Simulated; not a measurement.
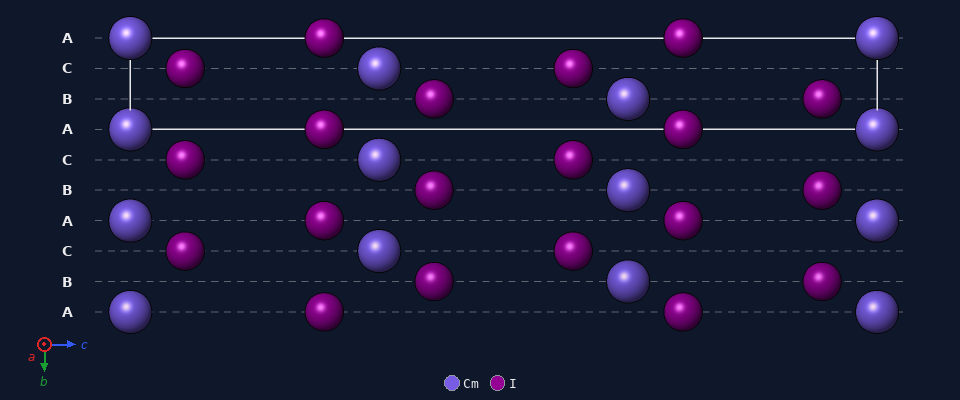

Projection along an edge of the hexagonal mesh, stacking direction c to the right. The dashed lines mark the three columns A (0, 0), B (1/3, 2/3) and C (2/3, 1/3). The sequence starts with the first layer at or above the cell's origin.

System CmI2; source of the atomic positions: the end point of a relaxation at fixed volume with the program, DFT PBE+U, scalar-relativistic, plane waves, PAW; the starting structure was generated, so it need not be a known form of this composition.

List the layers of one repeat.

Cm(A) – I(C) – I(A) – Cm(C) – I(B) – I(C) – Cm(B) – I(A) – I(B) (nine layers in 29.02 Å).

How are the I layers alone stacked?

I layers alone: CABCAB, the cubic type.

Which positions between or in the I layers do the other atoms fill?

Cm: three octahedral sites in each hexagonal cell. Three of the six gaps between I layers are empty, 5.41 Å wide.

What short polytype symbol fits?

Polytype symbol 3R, the symbol of a layered MX2 polytype (number of slabs in the repeat and lattice).

The PBE+U fixed-volume relaxation behind this (3 atoms in its input) took 3.9 min of wall time on 2 threads (processor not recorded). The program was a development build.
